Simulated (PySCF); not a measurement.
C6H11N: excited-state calculation

- system: C6H11N
- method: TDA KT2/pcSseg-0, vertical, gas phase, core orbitals frozen in the response (PySCF 2.14.0)

The geometry comes from this level: GFN2-xTB. It belongs to a series of runs on one base structure; here: KT2/pcSseg-0; 3 states, TDA; conv 1e-11.

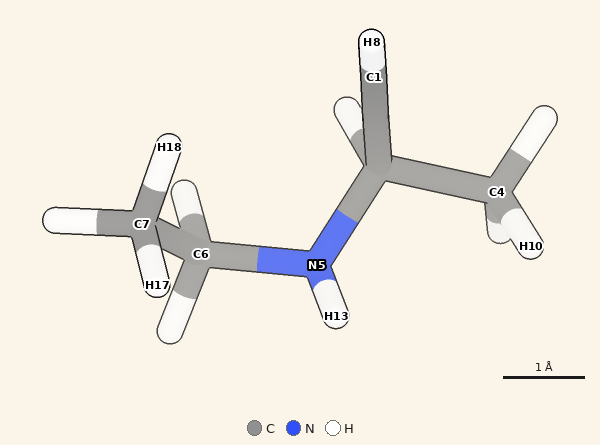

Fig. 1: The structure (stick view, seen at a tilt; atoms are numbered from 1 in the order of the input).

Input
```
{"job": {"kind": "uv", "xc": "KT2", "basis": "pcSseg-0", "nstates": 3, "ntriplets": 5, "tda": true, "scf": {"conv": 1e-11}}, "charge": 0, "multiplicity": 1}
C     -0.800001     2.341819     0.274048
C     -0.838607     1.145769     0.229478
C     -0.892620    -0.307968     0.093025
C     -2.314392    -0.714780    -0.313629
N      0.045340    -0.857650    -0.874492
C      1.435877    -0.934964    -0.481503
C      2.205632     0.389117    -0.482539
H     -0.761248     3.388519     0.340800
H     -0.653603    -0.759076     1.066002
H     -2.577323    -0.256782    -1.264751
H     -3.029799    -0.390031     0.437830
H     -2.365793    -1.794669    -0.420247
H     -0.047215    -0.377349    -1.764205
H      1.921148    -1.629527    -1.176320
H      1.474116    -1.380043     0.517424
H      3.241864     0.216509    -0.203117
H      2.183545     0.836313    -1.474923
H      1.764321     1.091112     0.220703
```

The first line tells a small driver script what to run in PySCF; the rest is the geometry in Å.

Launch command:
```bash
OMP_NUM_THREADS=1 python <driver script> task.json out
```

Log
```
final grid: 137336 points
cycle   1  E = -294.2290194378  dE =  5.379e-01  |g| = 4.810e-01  |ddm| = 4.185e+00
cycle   2  E = -294.1966031865  dE =  3.242e-02  |g| = 6.108e-01  |ddm| = 1.505e+00
cycle   3  E = -294.2920231213  dE = -9.542e-02  |g| = 8.158e-02  |ddm| = 8.699e-01
cycle   4  E = -294.2933640921  dE = -1.341e-03  |g| = 3.877e-02  |ddm| = 1.727e-01
cycle   5  E = -294.2936250955  dE = -2.610e-04  |g| = 2.249e-02  |ddm| = 5.706e-02
cycle   6  E = -294.2937523394  dE = -1.272e-04  |g| = 5.122e-03  |ddm| = 3.017e-02
cycle   7  E = -294.2937586370  dE = -6.298e-06  |g| = 9.313e-04  |ddm| = 6.689e-03
cycle   8  E = -294.2937588873  dE = -2.503e-07  |g| = 1.106e-04  |ddm| = 2.182e-03
cycle   9  E = -294.2937588918  dE = -4.468e-09  |g| = 1.988e-05  |ddm| = 2.790e-04
cycle  10  E = -294.2937588919  dE = -1.019e-10  |g| = 9.915e-06  |ddm| = 4.879e-05
cycle  11  E = -294.2937588919  dE = -2.274e-11  |g| = 4.190e-06  |ddm| = 1.745e-05
cycle  12  E = -294.2937588919  dE = -3.183e-12  |g| = 3.898e-07  |ddm| = 6.794e-06
converged SCF energy = -294.2937588919

Static polarisability (au): isotropic 65.780, principal 50.259 69.359 77.723

Singlet excitations
state   eV       nm        f      main configurations
  1   5.3680    231.0   0.01502   H->L 0.52, H->L+1 0.47
  2   5.5319    224.1   0.03408   H->L+1 0.53, H->L 0.44
  3   6.3531    195.2   0.03923   H->L+2 0.99

Triplet excitations (Tamm-Dancoff, eV): 4.8430 5.2692 5.6680 6.1373 6.2717
```

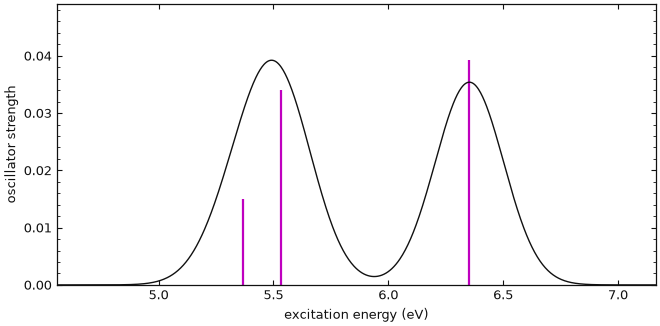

Fig. 2: Computed excitations as sticks (degenerate states added up, dark ones marked on the axis), with a Gaussian envelope of 0.35 eV full width at half maximum, scaled to the tallest. Of the 3 states the lowest lies at 5.37 eV (f = 0.015); the strongest line is at 6.35 eV, or 195 nm (f = 0.039).

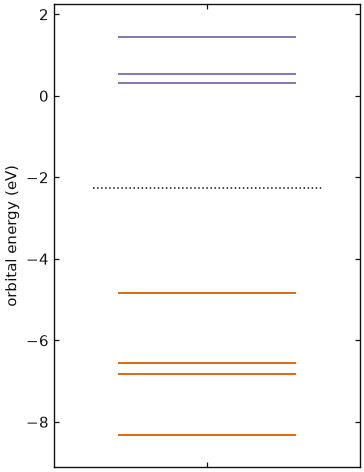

Fig. 3: Orbital energies near the frontier; the dotted line parts filled from empty levels, and levels within 0.02 eV of each other stand side by side. Highest filled −4.84 eV, lowest empty 0.30 eV, 5.14 eV apart.

Results in brief

```csv
quantity,value
outcome,converged
total energy,−294.293759 hartree
HOMO,−4.84 eV
LUMO,0.30 eV
dipole moment,0.60 D
mean polarisability,65.78 a.u.
lowest singlet excitation,5.37 eV
hardware,"1 CPU thread, shared host"
wall time,11 s
peak memory,0.48 GiB
```

Remarks

Settings chosen away from the usual ones: KT2/pcSseg-0; 3 states, TDA; conv 1e-11.

Hardware used: one thread of AMD EPYC 7B13. The machine was shared with other jobs.
